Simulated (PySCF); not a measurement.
## Electronic structure of C₄H₁₀B₂F₂Si (SMILES B/C(=C/C)[SiH2]CB(F)F) in real space

Input file:

```
{"job": {"kind": "nmr", "xc": "PBE0", "basis": "pcSseg-1"}, "charge": 0, "multiplicity": 1}
B     -0.393008     2.298627     0.037800
C     -0.675076     0.800480    -0.228383
C     -1.726188     0.222341     0.383364
C     -2.160641    -1.197300     0.307301
Si     0.535659    -0.167005    -1.316882
C      1.813188    -1.043099    -0.162170
B      2.298397    -0.014630     0.884730
F      1.681886     0.182489     2.042687
F      3.316215     0.809870     0.691872
H      0.470931     2.852235    -0.522827
H     -1.061504     2.892838     0.792745
H     -2.364789     0.834459     1.013584
H     -1.498377    -1.797712    -0.308819
H     -3.170982    -1.249275    -0.100807
H     -2.197982    -1.620582     1.311275
H      1.258524     0.741754    -2.212537
H     -0.072357    -1.226821    -2.139909
H      1.318593    -1.890133     0.306948
H      2.617708    -1.419286    -0.787434
```

Run with:

```sh
OMP_NUM_THREADS=1 python probes_run.py task.json out
```

Geometry: GFN2-xTB.

Level of theory: PBE0/pcSseg-1, SCF density, gas phase, non-relativistic (PySCF).

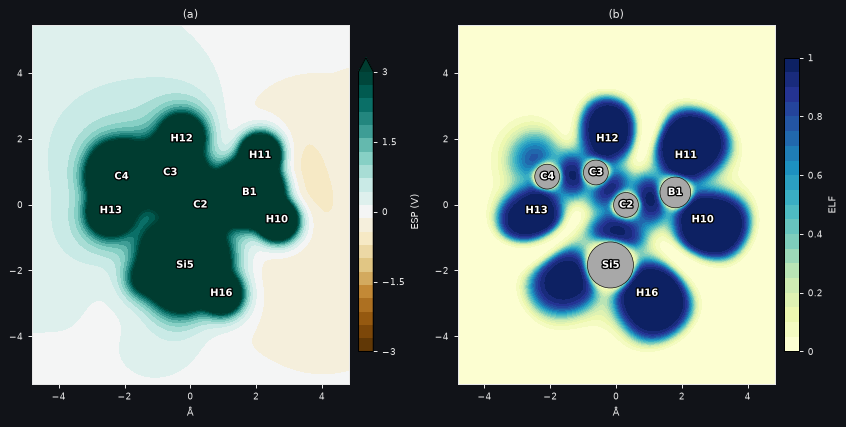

Figure 1. (a) electrostatic potential; (b) ELF on the plane of atoms H10, B1 and H11. Grey discs cover the atomic cores in the ELF map.

> Interpret the plot.

The plane passes through B, C, Si and H nuclei. C–C (1.35 Å): the ELF peaks at about 0.95 between the atoms (a covalent bond). C–B (1.55 Å): the ELF peaks at about 0.95 between the atoms (a shared electron pair). C–Si (1.89 Å): the ELF peaks at about 0.95 between the atoms (a covalent bond). C–H (1.09 Å): the ELF climbs to about 1 towards the hydrogen, as it does in any bond to H; an ordinary covalent bond to hydrogen. C–C (1.49 Å): the ELF peaks at about 0.95 between the atoms (a covalent bond). In this plane, outside the dense part of the molecule, the potential is most negative (−0.5 V) near H10.

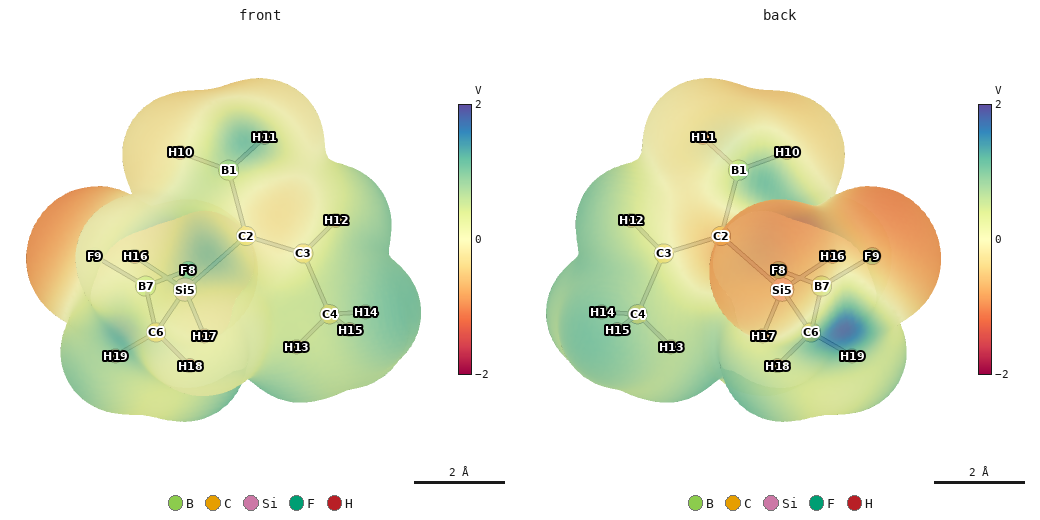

Figure 2. The molecular electrostatic potential painted on the density surface at 0.002 e/bohr³, seen from the front and from behind; red is negative and blue positive.

> Where is the surface potential most negative and most positive?

The most negative region (about −1.0 V) lies over F8 and F9, the most positive (about +1.6 V) over B7.

> How polar is the molecule by this calculation?

Its dipole moment is 3.51 D.

The PBE0/pcSseg-1 NMR shielding run behind this (19 atoms in its input) took 38 s of wall time on one thread of Arm Neoverse V2, with a peak memory of 0.95 GiB. The host was shared with other jobs.
